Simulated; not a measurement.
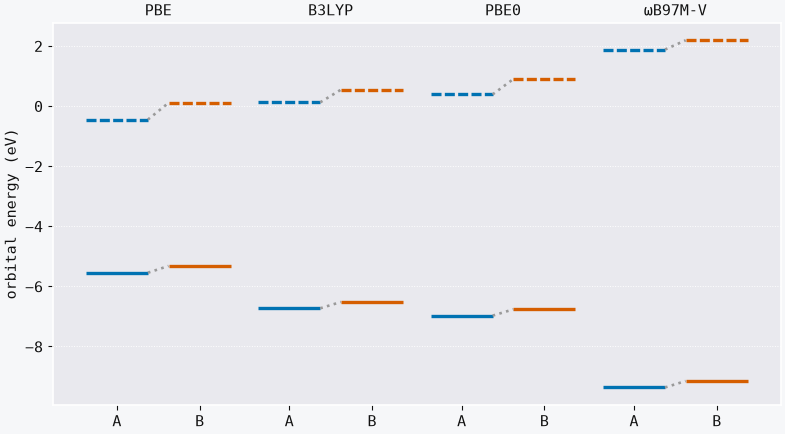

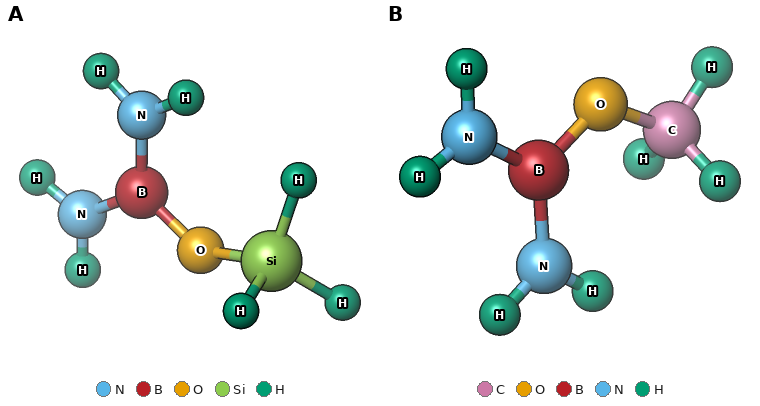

One change: A, BSiN₂H₇O (SMILES NB(N)O[SiH3]), becomes B, CH₇BN₂O (SMILES COB(N)N). SiH₃ on O is replaced by CH₃. HOMO (solid) and LUMO (dashed) computed in def2-TZVPP at PBE0-D4/def2-TZVP geometries, both minima by their frequencies, gas phase. Empty levels above zero depend strongly on the basis.

### What does the change do to HOMO and LUMO?

PBE: the HOMO rises by 0.22 eV, the LUMO rises by 0.56 eV, and the separation goes from 5.10 to 5.43 eV. B3LYP: the HOMO rises by 0.21 eV, the LUMO rises by 0.42 eV, and the separation goes from 6.85 to 7.06 eV. PBE0: the HOMO rises by 0.21 eV, the LUMO rises by 0.51 eV, and the separation goes from 7.36 to 7.66 eV. ωB97M-V: the HOMO rises by 0.21 eV, the LUMO rises by 0.31 eV, and the separation goes from 11.25 to 11.34 eV.

### Do the functionals agree on the effect?

They agree on the direction for both levels; the HOMO shift lies between 0.21 and 0.22 eV and the LUMO shift between 0.31 and 0.56 eV, while the separations themselves differ by up to 6.1 eV between functionals.

Note: one conformer of each flexible molecule.
